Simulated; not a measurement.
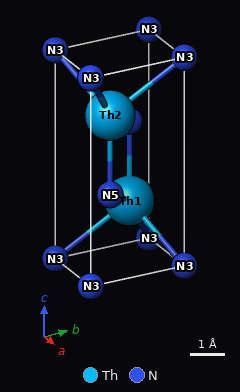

Starting structure of crystalline Th₂N₃ (built on the La2O3 type) (coarse preliminary run). Style: ball-and-stick. Shown: the cell of the calculation, slightly off an axis.

Case: volume 16.898 Å^3/atom.

These are results of an electronic-structure code, DFT PBEsol, scalar-relativistic, plane waves, PAW, not measurements.

Input file:
```yaml
crystal:
  lattice:
    - [3.9358572258, 0.0, 0.0]
    - [-1.9679286129, 3.4085523432, 0.0]
    - [0.0, 0.0, 6.2980250153]
  atoms:
    - { symbol: Th, position: [0.3333333333, 0.6666666667, 0.2568065809] }
    - { symbol: Th, position: [0.6666666667, 0.3333333333, 0.7431934191] }
    - { symbol: "N", position: [0.0, 0.0, 0.0] }
    - { symbol: "N", position: [0.3333333333, 0.6666666667, 0.6376135556] }
    - { symbol: "N", position: [0.6666666667, 0.3333333333, 0.3623864444] }
basis:
  ecutwfc: 420
  ecutrho_ratio: 4
kpoints:
  mp_grid: { grid: [6, 6, 4] }
hamiltonian:
  xc: pbesol
scf:
  occupations: { method: gaussian, width: 0.05 }
output:
  forces: true
  stress: true
  eigenvalues: true
relax:
  f_tol: 0.04
  max_steps: 40
  cell: { stress_tol: 0.4, fix: [volume] }
```

Command:
```bash
dft run input.yaml --threads 4 --pin off --max-ram 8192MiB --backend cpu --events-out ev --progress --plain --runs-dir out
```

What does the optimiser find from here?

Answer. The largest moves relative to the cell, 0.026 Å, are those of Th1 and Th2. Th2 goes along +c. Largest moves by element: Th 0.026 Å, N 0.009 Å. The drawn cell changes at constant volume: a = b 3.936 → 3.948 Å (+0.3 %), c 6.298 → 6.260 Å (−0.6 %). Near-neighbour distances that change, for instance: Th1–N4 2.398 → 2.419 Å, Th1–N3 2.789 → 2.774 Å, Th1–N5 2.368 → 2.378 Å. The space group stays P-3m1 (No. 164). The energy falls by 3.2 meV per atom in 2 accepted moves (4 points after the start). The largest force component goes from 0.56 to 0.038 eV/Å. Pressure: −7.96 GPa at the start and −9.19 GPa at the end. The line search rejected the trial step at point 1 of the run. At 1 point the geometry stayed and the basis and grid were re-selected for the new cell (energy shift of less than 0.05 meV per atom at most each time). Cost: 4.7 s on 4 threads of Arm Neoverse V2, on a shared host, peak memory 0.42 GiB.

Final geometry:

```
CELL_PARAMETERS angstrom
3.94791 0.00000 0.00000
-1.97396 3.41899 0.00000
0.00000 0.00000 6.25962
ATOMIC_POSITIONS crystal
Th 0.33333 0.66667 0.25258
Th 0.66667 0.33333 0.74742
N 0.00000 0.00000 0.00000
N 0.33333 0.66667 0.63900
N 0.66667 0.33333 0.36100
```
